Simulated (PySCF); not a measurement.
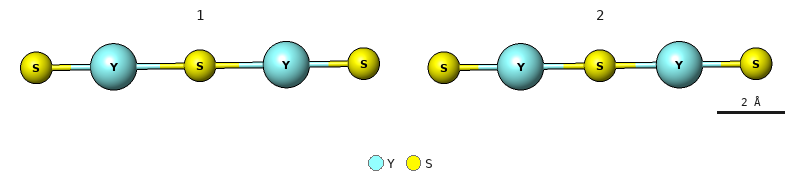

Two geometries of Y2S3, drawn at one scale. One is the start of a relaxation, the other its converged end. The picture is a ball-and-stick view, seen face on.

Computed with RKS TPSS, Y def2-SVP with ECP28, S def2-SVP; non-relativistic Hamiltonian with scalar-relativistic core potentials; density fitting in PySCF 2.14.0. Settings: symmetry kept (D∞h).

**Which geometry has the lower energy?**

Structure 1 is the relaxed one. The largest moves after the best rigid fit, 0.23 Å, are those of S atoms. By element the largest moves are S 0.23 Å, Y 0.21 Å. Some distances before and after: S–Y 2.408 → 2.618 Å, S–Y 2.324 → 2.343 Å. Over 5 geometry steps the energy falls by 12.9 kcal/mol. The largest force component goes from 2.2 to 0.0019 eV/Å. The run took 28 s on 2 threads of Arm Neoverse V1 (shared host), peak memory 0.61 GiB.
